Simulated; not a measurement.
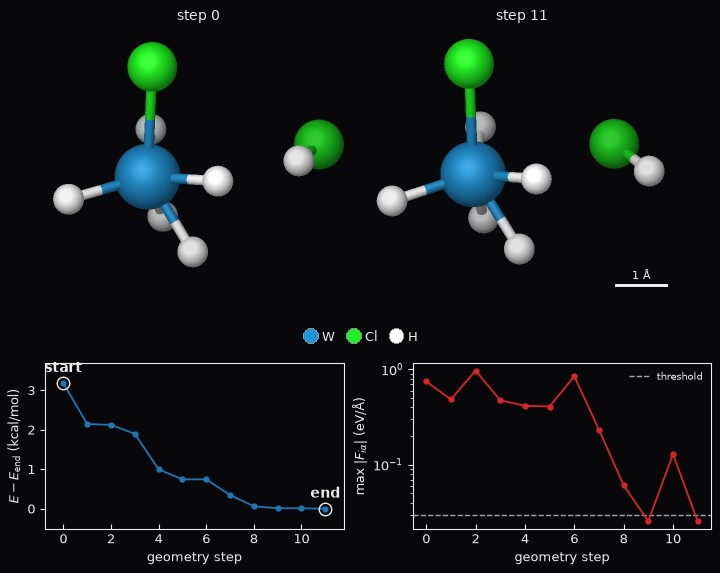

First and last geometry of a relaxation of WH6Cl2, with the history of the run. Style: ball-and-stick. Shown at a tilt.

The run was meant to prepare an end point of a later path (reaction) calculation, from a guessed geometry; whether the relaxed structure still is that end point isn't judged here.

All numbers below come from an electronic-structure code, RKS PBE/def2-SVP. Settings: no spin polarisation; force threshold 0.03 eV/Å; at most 50 steps.

Question: Read the history and describe the run.

Answer: It converged. After 11 geometry steps the energy has fallen by 3.18 kcal/mol. Largest force component: 0.75 eV/Å at the start, 0.026 eV/Å at the end. The forces were under the threshold at step 9 (counted from 0), but the run went on from there. The atom that moves furthest after the best rigid fit is an H atom (0.59 Å). By element the largest moves are H 0.59 Å, Cl 0.55 Å, W 0.07 Å. Among the contacts that change: Cl–W 3.585 → 2.996 Å, H–W 2.968 → 3.436 Å, Cl–H 1.344 → 1.301 Å, H–W 1.709 → 1.678 Å. Bond angles that change, for instance: H–W–H 111.1° → 101.2°, H–W–H 110.9° → 117.7°, Cl–W–H 138.6° → 142.4°. The run took 12 s on 2 threads of AMD EPYC 9R45 (Zen 5), on a shared host, peak memory 0.16 GiB.

```
step  E − E(0), kcal/mol  largest force component, eV/Å
   0                0.00                         0.7485
   1               -1.04                         0.4850
   2               -1.06                         0.9747
   3               -1.28                         0.4748
   4               -2.19                         0.4158
   5               -2.44                         0.4085
   6               -2.44                         0.8485
   7               -2.84                         0.2336
   8               -3.12                         0.0608
   9               -3.17                         0.0256
  10               -3.17                         0.1293
  11               -3.18                         0.0255
```
